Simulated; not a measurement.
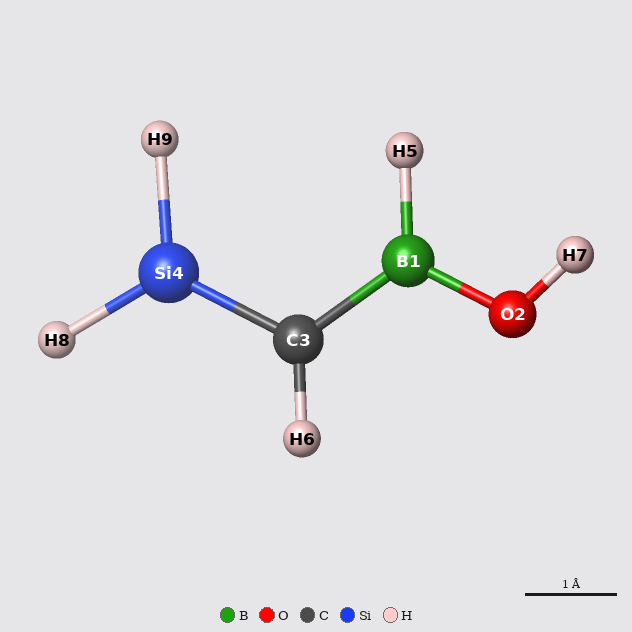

Atoms carry their numbers in the input. Computed geometry: PBE-D4/def2-SVP optimisation. No frequency run is at hand to confirm it as a minimum.

Give these bond angles: O2–B1–C3, O2–B1–H5, C3–B1–H5, B1–O2–H7, B1–C3–Si4, B1–C3–H6, Si4–C3–H6, C3–Si4–H8, C3–Si4–H9.

| angle | degrees |
| --- | --- |
| O2–B1–C3 | 119.5 |
| O2–B1–H5 | 119.3 |
| C3–B1–H5 | 121.2 |
| B1–O2–H7 | 111.4 |
| B1–C3–Si4 | 119.4 |
| B1–C3–H6 | 120.7 |
| Si4–C3–H6 | 119.8 |
| C3–Si4–H8 | 124.6 |
| C3–Si4–H9 | 121.8 |

The calculation behind this (9 atoms in its input) needed 52 s on 2 threads of Arm Neoverse V1. The host was shared with other jobs. The program was a development build.
